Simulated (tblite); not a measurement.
Saddle-point search of CH₅OPSi

The run: saddle-point search of CH₅OPSi, SMILES O=C[SiH2]P. Method and program: GFN2-xTB saddle search (eigenvector following) and harmonic vibrations, gas phase (tblite 0.8.0).

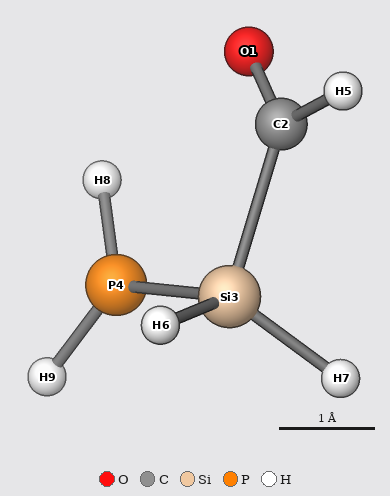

*The structure as given in the input (ball-and-stick view, seen at a tilt; atoms are numbered from 1 in the order of the input).*

### Key numbers

| quantity | value |
| --- | --- |
| outcome | converged |
| total energy | −351.3991 eV |
| point group | Cs |
| hardware | 1 CPU thread, shared host |
| wall time | 1.4 s |
| peak memory | 0.19 GiB |

### Input file
```
{"job": {"xc": "GFN2-xTB", "basis": "xTB", "kind": "saddle"}, "charge": 0, "multiplicity": 1}
O     -0.779111     1.833426    -0.229564
C     -1.321082     0.760934    -0.210000
Si    -0.343005    -0.865536     0.041368
P      1.601137     0.048328     0.171329
H     -2.420031     0.700622    -0.342221
H     -0.544538    -1.751340    -1.112208
H     -0.807360    -1.537519     1.262893
H      1.819866     1.373929     0.100690
H      2.794123    -0.562842     0.317714
```

The first line tells a small driver script what to run in tblite; the rest is the geometry in Å.

Launched with:
```bash
OMP_NUM_THREADS=1 python <driver script> task.json out
```

### What the program printed
```
step      E/eV     max force
  0    -351.39893   0.0372
  1    -351.39909   0.0105
  2    -351.39909   0.0014
lowest wavenumbers (cm-1): -750.9 107.4 124.7 232.4 295.8 418.4
```

### Trajectory as extended XYZ (Å, eV, eV/Å), 3 frames, from step=0 to step=2
```
9
Properties=species:S:1:pos:R:3:forces:R:3 step=0 energy=-351.39893
O    -0.7791    1.8334   -0.2296    0.0150   0.0340   0.0000
C    -1.3211    0.7609   -0.2100   -0.0140  -0.0320   0.0000
Si   -0.3430   -0.8655    0.0414    0.0030  -0.0010  -0.0050
P     1.6011    0.0483    0.1713   -0.0010   0.0020   0.0270
H    -2.4200    0.7006   -0.3422   -0.0020   0.0010   0.0040
H    -0.5445   -1.7513   -1.1122   -0.0010  -0.0040  -0.0060
H    -0.8074   -1.5375    1.2629    0.0010   0.0000  -0.0020
H     1.8199    1.3739    0.1007    0.0020  -0.0010  -0.0150
H     2.7941   -0.5628    0.3177   -0.0010  -0.0010  -0.0030
9
Properties=species:S:1:pos:R:3:forces:R:3 step=1 energy=-351.39909
O    -0.7775    1.8327   -0.2406   -0.0040  -0.0060   0.0000
C    -1.3215    0.7609   -0.2070   -0.0010   0.0040  -0.0010
Si   -0.3423   -0.8661    0.0365   -0.0010   0.0000   0.0000
P     1.6009    0.0493    0.1685    0.0090  -0.0030   0.0010
H    -2.4229    0.7027   -0.3195    0.0050   0.0010   0.0000
H    -0.5466   -1.7464   -1.1218    0.0000   0.0000   0.0000
H    -0.8029   -1.5451    1.2551    0.0000   0.0000   0.0000
H     1.8230    1.3734    0.0800    0.0000  -0.0030   0.0000
H     2.7899   -0.5615    0.3488   -0.0090   0.0050  -0.0020
9
Properties=species:S:1:pos:R:3:forces:R:3 step=2 energy=-351.39909
O    -0.7779    1.8329   -0.2391    0.0010   0.0010   0.0000
C    -1.3216    0.7610   -0.2071    0.0000  -0.0010   0.0000
Si   -0.3424   -0.8660    0.0367    0.0000   0.0000   0.0000
P     1.6011    0.0490    0.1684    0.0000   0.0000   0.0000
H    -2.4226    0.7026   -0.3212   -0.0010   0.0000   0.0000
H    -0.5466   -1.7465   -1.1214    0.0000   0.0000   0.0000
H    -0.8029   -1.5446    1.2555    0.0000   0.0000   0.0000
H     1.8229    1.3730    0.0802    0.0000   0.0000   0.0000
H     2.7900   -0.5612    0.3479    0.0000   0.0000   0.0000
```

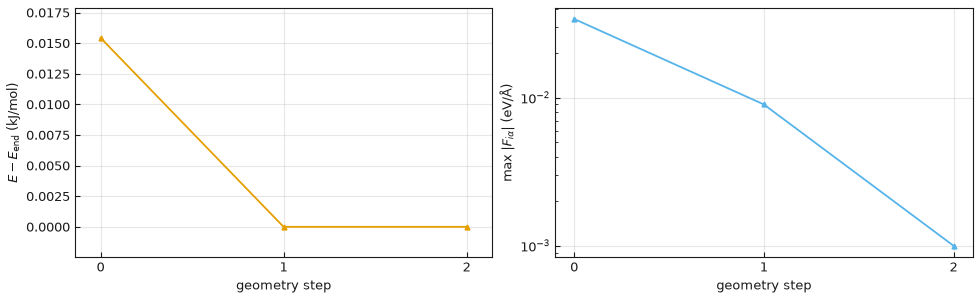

*Progress of the saddle-point search, step by step (steps are counted from 0).*

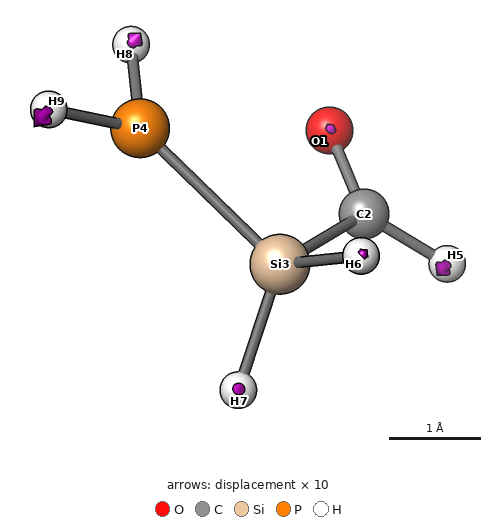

*The starting structure with the displacements as pink arrows, magnified 10 times (ball-and-stick view, seen at a tilt). The two geometries are laid on each other by the best rigid fit.*

The largest move after the best rigid fit is that of H9, 0.031 Å. Largest moves by element: H 0.031 Å, O 0.010 Å, Si 0.005 Å, P 0.003 Å, C 0.003 Å. After 2 geometry steps the energy has fallen by 0.02 kJ/mol. The largest force component goes from 0.034 to 0.001 eV/Å. (Atoms are counted from 1 in the order of the input.)

Hardware used: one thread of AMD EPYC 7B13. The machine was shared with other jobs.
